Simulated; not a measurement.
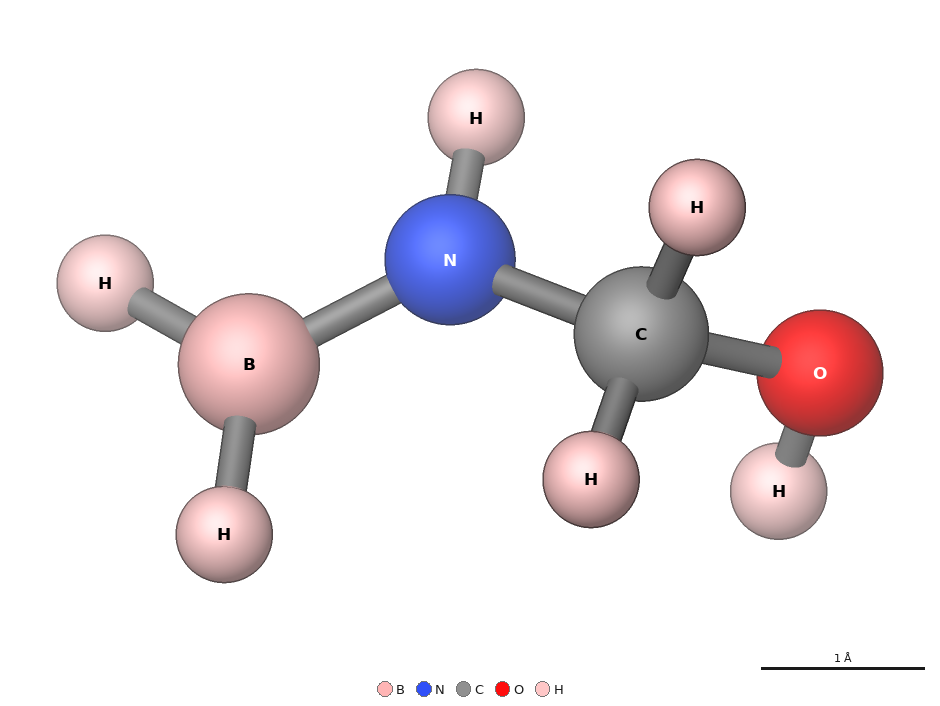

Distant atoms are faded towards the background colour. The geometry was computed by an optimisation with PBE-D4/def2-SVP. No frequency run is at hand to confirm it as a minimum. Masses are those of the most abundant isotopes; constants are for the rigid equilibrium geometry.

**Classify the rotor and give the rotational constants (MHz).**

An asymmetric top (C1): A = 24720, B = 4354, C = 4307 MHz. Ray's parameter κ is −1.00, close to the prolate limit.

The run behind this (10 atoms in its input) took 26 s (wall time) on 2 threads of Arm Neoverse V1. The host was shared with other jobs. The program was a development build.
